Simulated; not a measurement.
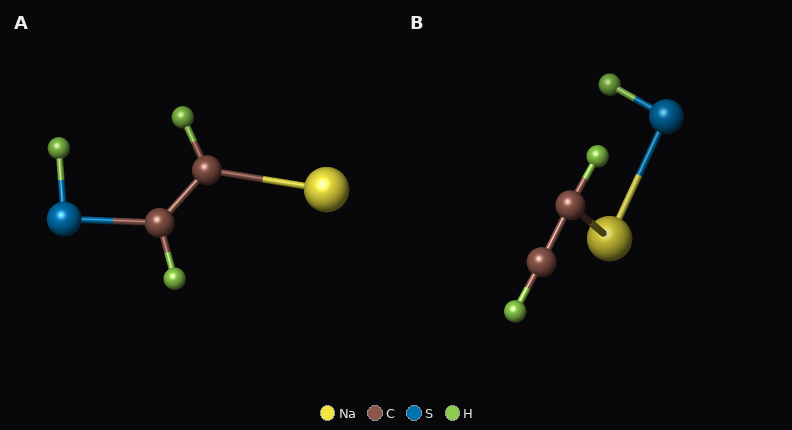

2 stationary structures of one formula. Geometries: PBE0-D4/def2-TZVP. Electronic energies: RHF-CCSD(T) (frozen core)/def2-TZVPP, without zero-point energy. No frequency run is at hand to confirm each as a minimum. Each is one conformer, not always the lowest.

Which structure is the most stable?

B is lowest (C1); A lies 54.0 kJ/mol above it (Cs).

Give E(B) − E(A) in kJ/mol at these levels too: PBE0-D4/def2-TZVP; PBE0-D4/def2-TZVPP; ωB97M-V/def2-TZVPP; RHF-CCSD(T) (frozen core)/def2-TZVPP; r2SCAN-D4/def2-TZVPP; B3LYP-D4/def2-TZVPP; PBE-D4/def2-TZVPP.

| level | E(B) − E(A) (kJ/mol) |
| --- | --- |
| PBE0-D4/def2-TZVP | −30.9 |
| PBE0-D4/def2-TZVPP | −31.0 |
| ωB97M-V/def2-TZVPP | −50.5 |
| RHF-CCSD(T) (frozen core)/def2-TZVPP | −54.0 |
| r2SCAN-D4/def2-TZVPP | −39.8 |
| B3LYP-D4/def2-TZVPP | −47.1 |
| PBE-D4/def2-TZVPP | −24.5 |

Timing: 14 timed runs behind this (inputs of 7 atoms) took 2 to 60 s of wall time each (median 5 s), on 2 threads of Arm Neoverse V2. The hosts were shared with other jobs. The program was a development build.
